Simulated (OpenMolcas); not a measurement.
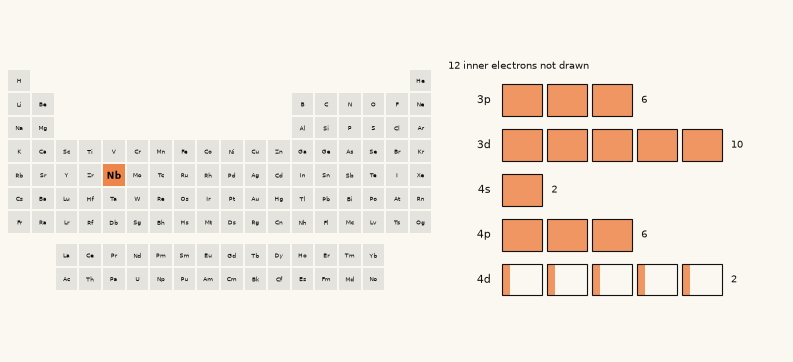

Fig. 1: Left, the place of niobium in the periodic table; right, the outer shells of the leading configuration of the lowest level: a box for each of the 2l + 1 orbitals, shaded by the share of the shell that is filled, with the electron count at the right.

Multiconfigurational calculation, with input and output: Nb³⁺ complex

System: Nb³⁺ with 6 ligands (F; octahedron, 2 Å), neutralised by 6 outer point charges of +0.5 e, whose field is part of the energies.
Method: state-averaged SS-CASPT2, IPEA shift 0.25, imaginary shift 0.1 hartree, closed shells 4s 4p of the metal and the valence shells of the ligands correlated, active space 2 electrons in the shell 4d, basis ANO-RCC-VTZP on the metal and ANO-RCC-VDZP on the ligands, DKH2 scalar Hamiltonian, spin-orbit coupling by RASSI with atomic mean-field integrals (OpenMolcas).

**Input file**
```
&GATEWAY
Coord
7

Nb 0.0 0.0 0.0
F 2.000000 0.000000 0.000000
F 0.000000 2.000000 0.000000
F -2.000000 0.000000 0.000000
F 0.000000 -2.000000 0.000000
F 0.000000 0.000000 2.000000
F 0.000000 0.000000 -2.000000
Basis=Nb.ANO-RCC-VTZP,F.ANO-RCC-VDZP
Group=XYZ
NoMove
AngMom=0.0 0.0 0.0
AMFI
RICD
XField
3 Angstrom 0
4.800000 0.000000 0.000000 0.500000
0.000000 4.800000 0.000000 0.500000
0.000000 0.000000 4.800000 0.500000
&SEWARD
&RASSCF
FileOrb=start.orb
Symmetry=1
Spin=3
nActEl=2 0 0
Inactive=24 24
Ras2=5 0
CIRoot=10 10 1
SDav=10
CIMx=300
Iter=150 100
PrWF=0.3
OrbListing=Nothing
MaxOrb=0
LevShft=1.0
>>> COPY $Project.JobIph JOB001
&RASSCF
FileOrb=start.orb
Symmetry=1
Spin=1
nActEl=2 0 0
Inactive=24 24
Ras2=5 0
CIRoot=15 15 1
SDav=15
CIMx=300
Iter=150 100
PrWF=0.3
OrbListing=Nothing
MaxOrb=0
LevShft=1.0
>>> COPY $Project.JobIph JOB002
&RASSI
NrOfJobIphs=2 10 15
1 2 3 4 5 6 7 8 9 10
1 2 3 4 5 6 7 8 9 10 11 12 13 14 15
IphNames
JOB001
JOB002
EJob
SpinOrbit
DIPRint=1.0
SOCoupling=1000.0
Subsets=2
Property=9
'ANGMOM' 1 'ANGMOM' 2 'ANGMOM' 3 'MLTPL  1' 1 'MLTPL  1' 2 'MLTPL  1' 3
'AMFI' 1 'AMFI' 2 'AMFI' 3
SOProperty=3
'ANGMOM' 1 'ANGMOM' 2 'ANGMOM' 3
>>> COPY JOB001 $Project.JobIph
&CASPT2
Multistate=10 1 2 3 4 5 6 7 8 9 10
NoMult
Frozen=11 9
IPEA=0.25
Imaginary=0.1
MaxIter=60
WThr=0.0 0.3 0.05
PrWF=0.5
NoMix
>>> COPY JOB002 $Project.JobIph
&CASPT2
Multistate=15 1 2 3 4 5 6 7 8 9 10 11 12 13 14 15
NoMult
Frozen=11 9
IPEA=0.25
Imaginary=0.1
MaxIter=60
WThr=0.0 0.3 0.05
PrWF=0.5
NoMix
```

The file start.orb holds starting orbitals from an earlier step. A driver script formed the levels outside the program, from RASSI's spin-orbit matrix and the CASPT2 energies (for multi-state variants, the effective Hamiltonian), averaged over the components of each term or state. The log and the time are those of the CASPT2 step.

Launched with:
```bash
OMP_NUM_THREADS=1 MOLCAS_MEM=2457 MOLCAS_PROJECT=a pymolcas a.inp > a.log  # once for each step of the input, in one work folder
```

**Output (extracts)**
```
--- CASPT2 ---
Orbital specifications:
      -----------------------

      Symmetry species                           1   2
                                                ag  au
      Frozen orbitals                           11   9
      Inactive orbitals                         13  15
      Active orbitals                            5   0
      Secondary orbitals                        49  50
      Deleted orbitals                           0   0
      Number of basis functions                 78  74
Type of calculation                        SS-CASPT2
      Fock operator                              state-specific
      IPEA shift                                 0.25
      Real shift                                 0.00
      Imaginary shift                            0.10
      The input orbitals will be transformed to quasi-canonical
Reference energy:       -4415.2504679389
      E2 (Non-variational):      -1.6601210448
      Shift correction:          -0.0011982671
      E2 (Variational):          -1.6613193118
      Total energy:           -4416.9117872508
      Residual norm:              0.0000002666
      Reference weight:           0.71335
      Contributions to the CASPT2 correlation energy
      Active & Virtual Only:         -0.0055057953
      One Inactive Excited:          -0.1252499940
      Two Inactive Excited:          -1.5293652555
Reference energy:       -4415.2504679389
      E2 (Non-variational):      -1.6599821812
      Shift correction:          -0.0011974773
      E2 (Variational):          -1.6611796585
      Total energy:           -4416.9116475974
      Residual norm:              0.0000002429
      Reference weight:           0.71340
      Contributions to the CASPT2 correlation energy
      Active & Virtual Only:         -0.0054883253
      One Inactive Excited:          -0.1251286180
      Two Inactive Excited:          -1.5293652378
::    CASPT2 Root  1     Total energy:  -4416.91178725
::    CASPT2 Root  2     Total energy:  -4416.91164760
::    CASPT2 Root  3     Total energy:  -4416.91121154
::    CASPT2 Root  4     Total energy:  -4416.79705323
::    CASPT2 Root  5     Total energy:  -4416.79702834
::    CASPT2 Root  6     Total energy:  -4416.79583412
::    CASPT2 Root  7     Total energy:  -4416.77202509
::    CASPT2 Root  8     Total energy:  -4416.77209159
::    CASPT2 Root  9     Total energy:  -4416.77202363
::    CASPT2 Root 10     Total energy:  -4416.67609338
--- CASPT2 ---
Orbital specifications:
      -----------------------

      Symmetry species                           1   2
                                                ag  au
      Frozen orbitals                           11   9
      Inactive orbitals                         13  15
      Active orbitals                            5   0
      Secondary orbitals                        49  50
      Deleted orbitals                           0   0
      Number of basis functions                 78  74
Type of calculation                        SS-CASPT2
      Fock operator                              state-specific
      IPEA shift                                 0.25
      Real shift                                 0.00
      Imaginary shift                            0.10
      The input orbitals will be transformed to quasi-canonical
Reference energy:       -4415.2032369585
      E2 (Non-variational):      -1.6746470066
      Shift correction:          -0.0012476172
      E2 (Variational):          -1.6758946237
      Total energy:           -4416.8791315823
      Residual norm:              0.0000002108
      Reference weight:           0.70990
      Contributions to the CASPT2 correlation energy
      Active & Virtual Only:         -0.0111654512
      One Inactive Excited:          -0.1300677955
      Two Inactive Excited:          -1.5334137598
Reference energy:       -4415.2032369277
      E2 (Non-variational):      -1.6746338067
      Shift correction:          -0.0012471244
      E2 (Variational):          -1.6758809311
      Total energy:           -4416.8791178588
      Residual norm:              0.0000001985
      Reference weight:           0.70992
      Contributions to the CASPT2 correlation energy
      Active & Virtual Only:         -0.0111654481
      One Inactive Excited:          -0.1300424811
      Two Inactive Excited:          -1.5334258775
::    CASPT2 Root  1     Total energy:  -4416.87913158
::    CASPT2 Root  2     Total energy:  -4416.87911786
::    CASPT2 Root  3     Total energy:  -4416.87932868
::    CASPT2 Root  4     Total energy:  -4416.87933257
::    CASPT2 Root  5     Total energy:  -4416.87913212
::    CASPT2 Root  6     Total energy:  -4416.83583066
::    CASPT2 Root  7     Total energy:  -4416.77591636
::    CASPT2 Root  8     Total energy:  -4416.77574431
::    CASPT2 Root  9     Total energy:  -4416.77586458
::    CASPT2 Root 10     Total energy:  -4416.77106118
::    CASPT2 Root 11     Total energy:  -4416.77131705
::    CASPT2 Root 12     Total energy:  -4416.77112171
::    CASPT2 Root 13     Total energy:  -4416.67149967
::    CASPT2 Root 14     Total energy:  -4416.67151238
::    CASPT2 Root 15     Total energy:  -4416.64946168
```

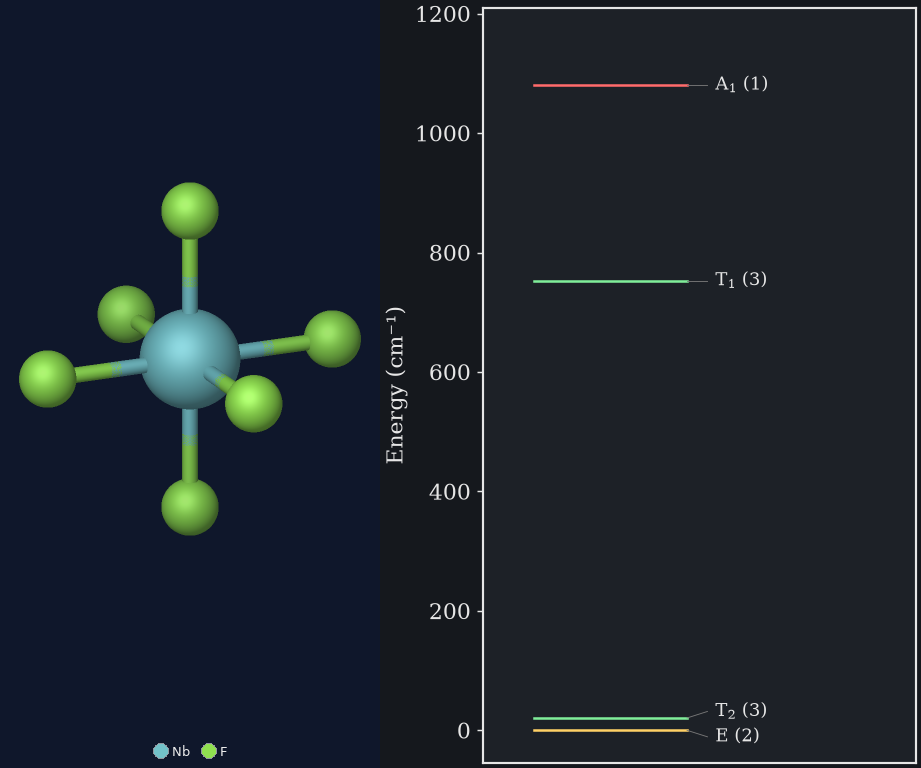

Fig. 2: Nb³⁺ (4d²) with 6 ligands, F⁻, at 2 Å (arrangement: octahedron, Oh), neutralised by outer point charges of +0.5 e, and its levels. Labels give the representation in O, Td, D4 or D3 as the site allows (double group for half-integer spin) where it could be assigned and, in brackets, the degeneracy; spin-free states, where drawn, share the zero of the spin-orbit levels. The ground level is E, doubly degenerate, 100 % from states of spin multiplicity 3. Its principal g values are all close to zero. The next level lies at 21 cm⁻¹ (T₂).

**Key numbers**

- outcome: converged; degenerate states are split by up to 268 cm⁻¹
- energy of the lowest spin-free term: −4416.91155 hartree
- energy of the lowest spin-orbit level: −4416.91346 hartree
- CASPT2 correlation energy: −1.6611 hartree
- largest spread among components of a term: 267.6 cm⁻¹
- lowest reference weight: 0.666
- hardware: 1 thread of Intel Xeon @ 2.90GHz (Ice Lake), 16 GiB of memory available, shared host
- wall time: 1.7 min
- peak memory: 0.4 GiB

**Notes**

The components of ³T2, which symmetry makes degenerate, are split by 268 cm⁻¹ in CASPT2, and those of 2 more by over 50 cm⁻¹. This is an artefact; the levels of such states rest on averages and are uncertain by about as much. Caveats: distances are set from ionic radii, not optimised.
